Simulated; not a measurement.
The electronic bands computed for Nb wire along [111], 14 atoms a period.

Computed with an electronic-structure code: DFT PBE, plane waves, PAW; bands of a perfect wire; PAW set soft_1. Run with cutoff 420 eV, 1×1×30 k-mesh, Fermi-Dirac occupations, smearing width 0.05 eV, PAW set soft 1. The program's warnings: xc potential rough in thin density.

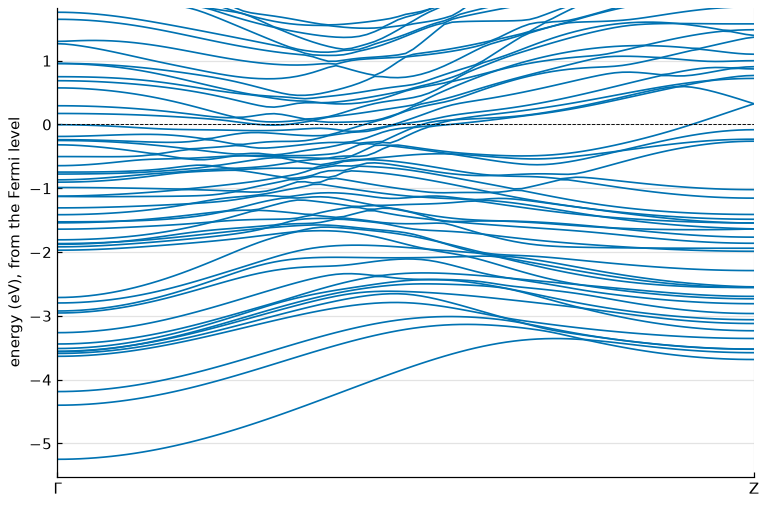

Electronic bands along the path.

What does this show?

Of the bands kept, 8 cross the Fermi level on this path. An even count of 182 valence electrons could fill 91 bands, but bands overlap in energy here, so the system is a metal.

Run time: 90 s on 4 threads of Arm Neoverse V2, shared host (SCF, bands and DOS, PBE, Nb, 14 atoms, k-mesh 1×1×30, cutoff 420 eV).

[Hosts, paths, dates, database ids (printed as entryN), source tags and the programs' standing remarks are cut or masked in the printed files.]
